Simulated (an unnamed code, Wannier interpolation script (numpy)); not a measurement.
## honeycomb sheet of Si: spin Hall conductivity from Wannier functions

Aim: the intrinsic spin Hall conductivity of honeycomb sheet of Si and its change with filling.

Program: the unnamed code. Level of theory: PBE, plane waves, spinors with spin–orbit coupling; Wannier interpolation. Results are calculated unless marked as measured.

**1. The starting structure**

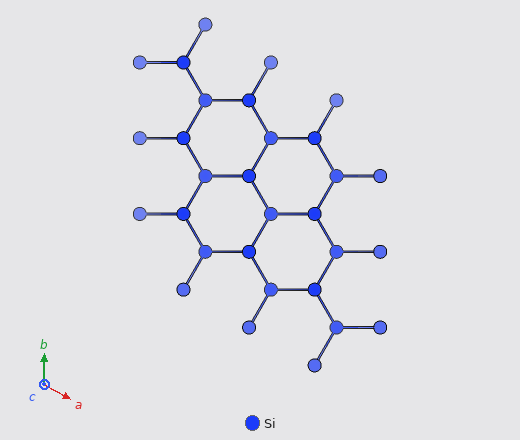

The cell as given, from above (silicon blue). 3×3×1 cells are drawn. Some periodic images of atoms are drawn too.

The cell holds 2 atoms: 2 Si. Cell: a = 3.649 Å, b = 3.649 Å, c = 13.700 Å, α = 90.0°, β = 90.0°, γ = 120.0°. own sheet built from covalent radii, 13 A of vacuum; start for a relaxation. Vacuum lies along c.

 

**2. Coarse relaxation**

The built sheet is only a guess, so atoms and in-plane cell are relaxed first, cheaply: no spin–orbit coupling and a coarse mesh. The height of the cell is held.

Input file input.yaml:

```yaml
crystal:
  lattice:
    - [3.649, 0.0, 0.0]
    - [-1.8245, 3.160127, 0.0]
    - [0.0, 0.0, 13.7]
  atoms:
    - { symbol: Si, position: [0.33333333, 0.66666667, 0.52554745] }
    - { symbol: Si, position: [0.66666667, 0.33333333, 0.47445255] }
kpoints:
  mp_grid: { grid: [5, 5, 1] }
scf:
  occupations: { method: fermi_dirac, width: 0.05 }
  max_iter: 100
hamiltonian:
  xc: pbe
relax:
  adjacent_minimum: "off"
  f_tol: 0.05
  max_steps: 40
  cell: { fix: [c, alpha, beta] }
```

Run with:

```
dft run input.yaml --threads 4 --pin off --max-ram 10240MiB --backend cpu --events-out ev --progress --plain --runs-dir out
```

Numbers of over 12 decimals in the logs are rounded to 6 here.

Log:

```text
Engine: dft, x86_64-unknown-linux-gnu
Pseudopotentials: kind: paw
Pseudopotential: Si, paw, valence charge 4, recommended cutoff 420 eV (normal), Si.paw
Functional definition: PBE
  parameter kappa = 0.804
  parameter beta = 0.066725
  exchange = pbe_x(kappa = kappa, mu = beta*pi^2/3)
  correlation = pbe_c(beta = beta)
Crystal: 2 atoms, lattice volume = 157.979 Å³
[...]
P = ⅓ Tr σ = -0.0171 GPa (-0.171 kbar)
--- Relaxed structure (3 steps of the walk, 3 accepted, 1 SCFs on fresh bases) ---
  F+E_penalty+E_count = -1270.30303245 eV   max|allowed force component| = 3.576e-2 eV/Å   (the final SCF, on the basis selected at the relaxed cell)
  cell:  # Å, volume = 177.6693 Å³
    - [3.869729, 0, 0]
    - [-1.934865, 3.351284, 0]
    - [0, 0, 13.7]
  atoms:
    - { symbol: Si, position: [0.333333, 0.666667, 0.516877] }
    - { symbol: Si, position: [0.666667, 0.333333, 0.483123] }
[key lines of the parts left out:]
SCF converged after 4 iterations
Free energy (F): -1270.303032 eV
Fermi energy:    -2.140309 eV
```

Run time: 1.9 s. Hardware: 4 threads of AMD EPYC 9R14 (Zen 4), shared host; peak memory 0.41 GiB; 3.5 s of CPU time.

The steps of the relaxation:

```csv
step,energy less that of the first step (eV),largest force component (eV/Å),pressure (GPa),volume (Å³)
1,0.0000,0.1292,2.61,157.98
2,-0.2404,0.0932,0.37,173.99
3,-0.2503,0.0354,-0.03,177.67
4*,-0.2522,0.0358,-0.02,177.67
```

Relaxation steps marked * repeat the geometry before them on a plane-wave basis chosen anew for their cell, so energy and pressure can jump there.

The run keeps the 12 symmetry operations that it works with, so distortions that break them were not tested.

```csv
cell as run,before,after,change
a (Å),3.649,3.870,+6.0 %
b (Å),3.649,3.870,+6.0 %
```

The atoms that moved most (Å, along periodic axes as changes of fractional coordinates times the final cell, across vacuum about the mean position):

```csv
atom,dx,dy,dz,length
Si1,0.000,0.000,-0.119,0.119
Si2,0.000,0.000,0.119,0.119
```

Final coordinates:

```
Si
1.0
     3.86973    0.00000    0.00000
    -1.93486    3.35128    0.00000
     0.00000    0.00000   13.70000
Si
2
Direct
  0.33333 0.66667 0.51688
  0.66667 0.33333 0.48312
```

**3. Relaxation**

A finer mesh and a tighter force limit carry the relaxation on; a new start also renews the basis for the changed cell.

Input file input.yaml:

```yaml
crystal:
  lattice:
    - [3.8697293366, 0.0, 0.0]
    - [-1.9348646683, 3.3512839113, 0.0]
    - [0.0, 0.0, 13.7]
  atoms:
    - { symbol: Si, position: [0.3333333333, 0.6666666667, 0.5168774087] }
    - { symbol: Si, position: [0.6666666667, 0.3333333333, 0.4831225913] }
kpoints:
  mp_grid: { grid: [7, 7, 1] }
scf:
  occupations: { method: fermi_dirac, width: 0.05 }
  max_iter: 100
hamiltonian:
  xc: pbe
relax:
  adjacent_minimum: "off"
  f_tol: 0.01
  max_steps: 60
  cell: { fix: [c, alpha, beta] }
```

Log:

```text
[...]
Crystal: 2 atoms, lattice volume = 177.669 Å³
Basis set: ecut = 420 eV, 3525 PW (Γ), exchange–correlation on 54×54×192 points (8 copies of the dense FFT grid, shifted against one another)
Bands: 8, of which v1, the nominal top of the filled ones, is band 4 counted from 1 (3 counted from 0)
Symmetry: 12 space group operations
[...]
k-points: 8 of 49
[...]
-0.000000      -0.003787      -0.000000
        0.000000      -0.000000       0.000121
  P = ⅓ Tr σ = -0.0025 GPa (-0.025 kbar)
--- Relaxed structure (3 steps of the walk, 3 accepted, 1 SCFs on fresh bases) ---
[...]
cell:  # Å, volume = 177.5600 Å³
    - [3.868538, 0.0, 0]
    - [-1.934269, 3.350253, 0]
    - [0, 0, 13.7]
  atoms:
    - { symbol: Si, position: [0.333333, 0.666667, 0.516416] }
    - { symbol: Si, position: [0.666667, 0.333333, 0.483584] }
[key lines of the parts left out:]
SCF converged after 4 iterations
Free energy (F): -1270.342613 eV
Fermi energy:    -2.116606 eV
```

Elapsed: 0.77 s, on 4 threads; peak memory 0.42 GiB.

The steps of the relaxation:

```csv
step,energy less that of the first step (eV),largest force component (eV/Å),pressure (GPa),volume (Å³)
1,0.0000,0.0250,-0.05,177.67
2,-0.0001,0.0159,-0.02,177.56
3,-0.0002,0.0001,0.00,177.56
4*,-0.0002,0.0001,0.00,177.56
```

Relaxation steps marked * repeat the geometry before them on a plane-wave basis chosen anew for their cell, so energy and pressure can jump there.

The run keeps the 12 symmetry operations that it works with, so distortions that break them were not tested.

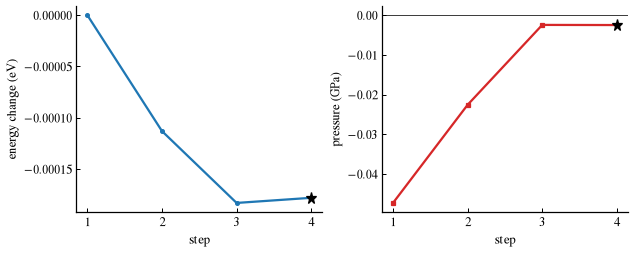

Energy and pressure along the relaxation. Stars mark steps on a basis chosen anew.

```csv
cell as run,before,after,change
a (Å),3.870,3.869,-0.0 %
b (Å),3.870,3.869,-0.0 %
```

The relaxed structure:

```
Si
1.0
     3.86854    0.00000    0.00000
    -1.93427    3.35025    0.00000
     0.00000    0.00000   13.70000
Si
2
Direct
  0.33333 0.66667 0.51642
  0.66667 0.33333 0.48358
```

The relaxations use PAW potentials, the runs below norm-conserving ones.

**4. SCF on spinors**

Without spin–orbit coupling the spin Hall conductivity of a non-magnetic crystal vanishes, so the run uses two-component states. It also sets the energy scale for the windows of the Wannier step. A path through the zone is solved too, as a test for the model.

Input file input.yaml:

```yaml
crystal:
  lattice:
    - [3.8685384961, 0.0, 0.0]
    - [-1.934269248, 3.3502526131, 0.0]
    - [0.0, 0.0, 13.7]
  atoms:
    - { symbol: Si, position: [0.3333333333, 0.6666666667, 0.5164158612] }
    - { symbol: Si, position: [0.6666666667, 0.3333333333, 0.4835841388] }
kpoints:
  mp_grid: { grid: [6, 6, 1] }
  band_path:
    path:
      - [0.0, 0.0, 0.0]
      - [0.5, 0.0, 0.0]
      - [0.3333333333, 0.3333333333, 0.0]
      - [0.0, 0.0, 0.0]
    npoints: 15
scf:
  occupations: { method: fermi_dirac, width: 0.05 }
  n_extra_bands: 10
  max_iter: 120
hamiltonian:
  xc: pbe
  pseudopotentials: { kind: nc_fr }
magnetization:
  noncollinear: true
  spin_orbit: true
basis:
  ecutwfc: 390.0
output:
  write_bands: true
  eigenvalues: true
checkpoint:
  write: ck
```

Log:

```text
Warning: basis.ecutwfc = 390 eV is below the records' recommended 489.804952 eV, and the density's cutoff is lower with it unless basis.ecutrho_ratio is high enough to keep the records' density cutoff: compare with a run at a higher cutoff
[...]
non-collinear run that drives no moment, with spin-orbit: no starting moment large enough to seed its density (crystal.atoms[].spin), no starting occupations that ask for one, no magnetisation constraint and no magnetic field, so the semilocal B_xc is pinned to zero
Crystal: 2 atoms, lattice volume = 177.560 Å³
Basis set: ecut = 390 eV, 3105 PW (Γ)
Bands: 18, of which v1, the nominal top of the filled ones, is band 8 counted from 1 (7 counted from 0)
Symmetry: 12 space group operations + 12 with time reversal
[...]
k-points: 7 of 36
Projection manifold: j_resolved (fully-relativistic pseudo-atomic orbitals)
[...]
SCF iter   1: F=—  HF=-229.254917 eV  |F-HF|=—  |Δ(HF+E_count)|=         —  Δρ=2.16e-2  dr2=9.36e-1  dr2_m=0.00e0 (ungated)  ethr=3.10e-3  |M|=0.00e0 ∫|m|=0.00e0 μB  |m|>n=0.0e0 m-floor=0.0e0 τ_xc=0.0e0  β_m=1.00  ⟨swp⟩=9.7  Hψ=530  notcnv=0  defer=2
[...]
spin=Noncollinear: LDOS preconditioning applied to the charge; magnetization (m_x, m_y, m_z) channels mix plain (no charge-response kernel on spin).
SCF iter   2: F=—  HF=-228.952995 eV  |F-HF|=—  |Δ(HF+E_count)|=   3.02e-1  Δρ=4.09e-3  dr2=2.14e-2  dr2_m=0.00e0 (ungated)  ethr=3.10e-3  |M|=0.00e0 ∫|m|=0.00e0 μB  |m|>n=0.0e0 m-floor=0.0e0 τ_xc=0.0e0  β_m=1.00  ⟨swp⟩=3.1  Hψ=147  notcnv=0  defer=26
[...]
SCF iter   6: F=-228.961136 eV  HF=-228.961136 eV  |F-HF|=1.28e-8  |Δ(HF+E_count)|=   3.79e-7  Δρ=2.48e-6  dr2=9.01e-9  dr2_m=0.00e0 (ungated)  ethr=1.25e-9  |M|=0.00e0 ∫|m|=0.00e0 μB  |m|>n=0.0e0 m-floor=0.0e0 τ_xc=0.0e0  ⟨swp⟩=11.6  Hψ=384  notcnv=0
SCF 1 converged in 6 iterations: F = -228.961136 eV  dr2 = 9.01e-9
NSCF: frozen V_eff on 46 k-points
SCF converged after 6 iterations
Magnetization: |M| = 0.0000 μB,  M = (+0.0000, +0.0000, +0.0000) μB
Absolute magnetization: 0.0000 μB (∫|m|)
  site 0: m = (+0.0000, +0.0000, +0.0000) μB, |m| = 0.0000 μB  (R = 0.94 Å)
  site 1: m = (+0.0000, +0.0000, +0.0000) μB, |m| = 0.0000 μB  (R = 0.94 Å)
Free energy (F): -228.961136 eV
[...]
Internal energy: -228.953435 eV  (E = F + TS)
E sigma→0 (E₀):  -228.957285 eV
Entropy (-TS):   -0.007702 eV (-3.851 meV/atom)
Fermi energy:    -2.096946 eV
[...]
--- Band table (eV; the first three rows and the last of 7) ---
  k-point 0: bands = [... 4 lower, -3.3662, -3.3662, -3.3321, -3.3321, -0.2455, -0.2455, 0.4861, 0.4861, ... 6 higher]
  k-point 1: bands = [... 4 lower, -4.7448, -4.7448, -3.8235, -3.8235, 0.0076, 0.0076, 0.6638, 0.6638, ... 6 higher]
  k-point 2: bands = [... 4 lower, -4.4782, -4.4782, -3.9976, -3.9976, -0.8056, -0.8056, -0.0777, -0.0777, ... 6 higher]
  k-point 6: bands = [... 4 lower, -6.5605, -6.5605, -2.0977, -2.0977, -2.0962, -2.0962, 1.9297, 1.9297, ... 6 higher]
```

Elapsed: 2.6 s, on 4 threads; peak memory 0.57 GiB; 9.8 s of CPU time.

The column dr2 measures how far the density is from self-consistency, as an energy; F and HF (Harris–Foulkes) agree once it is small.

This step gave:

```yaml
fermi_energy: -2.097 eV
```

The run, held to time reversal, converged; its Fermi energy lies at -2.10 eV on this program's zero.

The cutoff lies under the one recommended for these potentials, to save time; total energies need not be converged at it.

**5. Topological invariants**

The run restarts from the converged density, follows the filled states over planes of the zone, and reads parities where the symmetry of the state allows it.

input.yaml, the sections that differ from step 4:

```yaml
kpoints:
  mp_grid: { grid: [6, 6, 1] }
checkpoint:
  read: ck
output:
  topological_invariants: true
# crystal, scf, hamiltonian, magnetization, basis: as in step 4
```

Log:

```text
[...]
Crystal: 2 atoms, lattice volume = 177.560 Å³
Basis set: ecut = 390 eV, 3105 PW (Γ)
Bands: 18, of which v1, the nominal top of the filled ones, is band 8 counted from 1 (7 counted from 0)
[... 1 set-up line left out ...]
[...]
k-points: 7 of 36
[...]
smallest direct gap kept (no minimum is searched for): 0.0015 eV, known to 1.5e-4 eV, at k = (0.3333, 0.3333, 0.0000) in reciprocal vectors
  plane       ν
  k3 = 0      –   in a cell that reaches it, or an image of one, bands 8 and 9 are not found separated: smallest gap kept 0.0015 eV, known to 1.5e-4 eV, at k = (0.3333, 0.3333, 0.0000) in reciprocal vectors
[key lines of the parts left out:]
Converged-ψ floor refinement (derivative, response, wavefunction or occupation consumer): ⟨swp⟩=5.4  Hψ=787  notcnv=0
SCF converged after 2 iterations
Magnetization: |M| = 0.0000 μB,  M = (+0.0000, +0.0000, +0.0000) μB
Free energy (F): -228.961136 eV
Fermi energy:    -2.096881 eV
```

Elapsed: 2.4 s, on 4 threads; peak memory 0.56 GiB.

Planes of the zone:

```csv
normal,place,result
b3,centre,bands touch or are unresolved
```

Odd-parity filled bands at the time-reversal-invariant points:

```csv
k,odd bands
"(0.0, 0.0, 0.0)",2
"(0.0, 0.5, 0.0)",4
"(0.5, 0.0, 0.0)",4
"(0.5, 0.5, 0.0)",4
```

The lowest 8 bands and the next ones touch, or come too close for this mesh to tell, so no index of the whole zone is read.

**6. The Wannier set**

Hall sums need up to millions of k-points, far too many to solve directly. Wannier functions carry the Hamiltonian from a coarse mesh to any point. States in the frozen window are kept exactly on the mesh, and the wide outer window gives the s and p orbitals states to project on.

Trial orbitals: Si 3s and Si 3p (16 spinor functions). The windows are counted from the Fermi energy of the run before: outer to 11.6 eV above it, frozen to 2.6 eV.

Changes to input.yaml since step 5:

```diff
@@ -24,3 +24,8 @@
   read: ck
+  post_process_only: true
 output:
-  topological_invariants: true
+  wannier:
+    kmesh: [4, 4, 1]
+    projections: [{ species: Si, l: s, shell: 3 }, { species: Si, l: p, shell: 3 }]
+    seedname: w
+    disentanglement: { window: [-14.18, 9.54], frozen_window: [-14.18, 0.54] }
```

Log:

```text
[...]
Crystal: 2 atoms, lattice volume = 177.560 Å³
Basis set: ecut = 390 eV, 3105 PW (Γ)
Bands: 18, of which v1, the nominal top of the filled ones, is band 8 counted from 1 (7 counted from 0)
[... 1 set-up line left out ...]
[...]
k-points: 7 of 36
Projection manifold: j_resolved (fully-relativistic pseudo-atomic orbitals)
[...]
SCF 1: post-processed at a frozen density
[...]
the Wannier pass solved 7 of the 16 points of its mesh, and has the states at the others by symmetry: states obtained by the crystal's operations at points that were solved too leave a residual of 3.29e-13 eV (read by the count's bands and the next), within 1.11e-5 eV
[...]
post-processed at a frozen density (a non-self-consistent diagonalisation pass)
Frozen density: held to its close (this run's Kohn–Sham map moves it by 1.041 times the closing residual that it is held to, a close tighter than 2.5e-8 e/Å³ being held as that figure; up to 4 times is held)
Magnetization: |M| = 0.0000 μB,  M = (+0.0000, +0.0000, +0.0000) μB
Absolute magnetization: 0.0000 μB (∫|m|)
  site 0: m = (+0.0000, +0.0000, +0.0000) μB, |m| = 0.0000 μB  (R = 0.94 Å)
  site 1: m = (+0.0000, +0.0000, +0.0000) μB, |m| = 0.0000 μB  (R = 0.94 Å)
Free energy (F): -228.961136 eV
[...]
Internal energy: -228.953435 eV  (E = F + TS)
E sigma→0 (E₀):  -228.957285 eV
Entropy (-TS):   -0.007702 eV (-3.851 meV/atom)
Fermi energy:    -2.096946 eV
[...]
--- Band table (eV; the first three rows and the last of 7) ---
  k-point 0: bands = [... 4 lower, -3.3662, -3.3662, -3.3321, -3.3321, -0.2455, -0.2455, 0.4861, 0.4861, ... 6 higher]
  k-point 1: bands = [... 4 lower, -4.7448, -4.7448, -3.8235, -3.8235, 0.0076, 0.0076, 0.6638, 0.6638, ... 6 higher]
  k-point 2: bands = [... 4 lower, -4.4782, -4.4782, -3.9976, -3.9976, -0.8056, -0.8056, -0.0777, -0.0777, ... 6 higher]
  k-point 6: bands = [... 4 lower, -6.5605, -6.5605, -2.0977, -2.0977, -2.0962, -2.0962, 1.9297, 1.9297, ... 6 higher]
```

The job ended after 6.9 s (4 threads; peak memory 0.59 GiB; 26 s of CPU time).

The run wrote the overlaps, projections and energies for the next step.

**7. Sums over the zone**

The spin Berry curvature peaks sharply where spin–orbit coupling splits states near the Fermi energy, so the sum is repeated on finer meshes, and a temperature smooths the occupation step.

A script picks the subspace from the projections, lowers the spread by a short descent, and takes spin and orbital operators from the orthonormalised projections. Pairs of states closer than 0.02 eV are damped in the spin and orbital sums (the key broadening serves the optics alone). Meshes are rounded to multiples of the Wannier mesh, and the results are averaged over the point group, which imposes its zeros and equalities. The tops of the windows are set anew from the energies on the Wannier mesh. The cell holds 13.7 Å along the normal, vacuum included. Logs give S/cm of that cell; tables and results give the sheet's conductance, and components with a current or field along the normal have no meaning.

Input file berry.in:

```
seed = w
model = projections
fermi_energy = -2.09695
temperature = 100
threads = 4
electrons = 8
meshes = 48 48 1  104 104 1  156 156 1
reduce_mesh = true
outer_window = -14.18 9.05
frozen_window = -14.18 0.79
subspace_iterations = 15
spread_steps = 150
start = atomic
broadening = 0.2
bands_file = bands.tsv
path = 0 0 0  0.5 0 0  0.33333333 0.33333333 -0  0 0 0
check_window = 1.5
```

Run with:

```
python berry.py berry.in
```

Log:

```text
Wannier interpolation of Berry-phase quantities

 bands 40, functions 16, k-points 16 (4 4 1), neighbours 8
 states in the outer window: 32 to 38; frozen: 10 to 12
 subspace: Omega_I = 26.4261 A^2 after 15 iterations; least singular value of the projections 2.28e-01; spread descent 34 steps; share on the trial orbitals 0.9633
 total spread 34.3957 A^2
   n      centre (A)                     spread (A^2)
   1    0.0000    2.3031    6.4737     2.0281
   2    0.0000    2.3031    6.4737     2.0281
   3    1.9343    1.0472    7.2263     2.0281
   4    1.9343    1.0472    7.2263     2.0281
   5    0.0000    2.6981    7.6269     1.9505
   6    0.0000    2.6981    7.6269     1.9505
[...]
sums are averaged over 24 operations of the point group (12 with time reversal)
 Fermi level of the model for 8 electrons at 100 K: -2.3036 eV (-207 meV from the typed one)

 bands on the path within 1.5 eV of the Fermi level: miss against the run's own, r.m.s. 68.4 meV, largest 236 meV (274 levels)
 model ready after 0 s

 anomalous Hall conductivity at the Fermi level (S/cm)
   mesh            T = 0: yz          zx          xy    |  T: yz          zx          xy       seconds   points summed
   48   48    1          0.0         0.0         0.0  |         0.0         0.0         0.0       0.3      2304
  104  104    1          0.0         0.0         0.0  |         0.0         0.0         0.0       0.2      1120
  156  156    1          0.0         0.0         0.0  |         0.0         0.0         0.0       0.3      2352
 mesh 48 48 1: spin Hall z:xy x:yz y:zx       3.5       0.2       0.2; orbital    -165.2     248.7     165.1; Nernst   0.000   0.000   0.000
 mesh 104 104 1: spin Hall z:xy x:yz y:zx       1.3       0.2       0.2; orbital    -174.8     242.9     158.4; Nernst   0.000   0.000   0.000
 mesh 156 156 1: spin Hall z:xy x:yz y:zx       1.3       0.2       0.2; orbital    -174.8     242.9     158.5; Nernst   0.000   0.000   0.000
 largest part removed by the averaging on the shifted mesh 48 48 1 (noise of model and mesh): ahc 0, shc 1, ohc 39

 at the Fermi level, T = 100 K: states below 8.000, density of states 0.001 /eV a cell
[...]
plasma energies xx yy zz (eV):    0.064    0.064    0.000
[...]
spin Hall conductivity ((hbar/e) S/cm); rows current, columns field
   x         0.0        0.0        0.0
             0.0        0.0        0.2
             0.0       -0.2        0.0
   y         0.0        0.0       -0.2
             0.0        0.0        0.0
             0.2        0.0        0.0
   z         0.0        1.3        0.0
            -1.3        0.0        0.0
             0.0        0.0        0.0
 orbital (atom-centred) Hall conductivity ((hbar/e) S/cm); rows current, columns field
   x       198.0        0.0        0.0
             0.0     -198.0      242.9
             0.0     -158.5        0.0
   y         0.0     -198.0     -242.9
          -198.0        0.0        0.0
           158.5        0.0        0.0
   z         0.0     -174.8        0.0
           174.8        0.0        0.0
             0.0        0.0        0.0
[...]
done after 1 s
```

It took 1.5 s on 4 threads; peak memory 0.09 GiB; 3.7 s of CPU time.

The model misses the run's bands near the Fermi energy by more than 50 meV r.m.s. or 400 meV, so its sums are not taken as properties.

Numbers from this step:

```yaml
least_singular_value_of_the_projections: 0.2280
miss_along_the_path_near_the_fermi_energy_r_m_s: 0.06845 eV
miss_along_the_path_near_the_fermi_energy_largest: 0.2363 eV
```

**8. What came out**

| Item | Value |
| --- | --- |
| Hall conductivities | none obtained |

**Reading.** No Hall value is taken from this chain: the model missed its limits, as told above.

[Logs and program files are shortened in this print: banners, set-up blocks, solver, clock and traceback lines can be left out without a mark of their own.]

[Logs are printed without paths, hosts, clocks, repeated set-up lines and the standing remarks that a program may print on its own settings, such as how far it seeks lower states.]

[Hosts, paths, dates, database ids (printed as entryN), source tags and the programs' standing remarks are cut or masked in the printed files.]

[Where a cell is said to come from a database of computed structures, the database is the Materials Project.]

[Lattice constants of own cells that a recipe calls measured were typed without a cited source.]
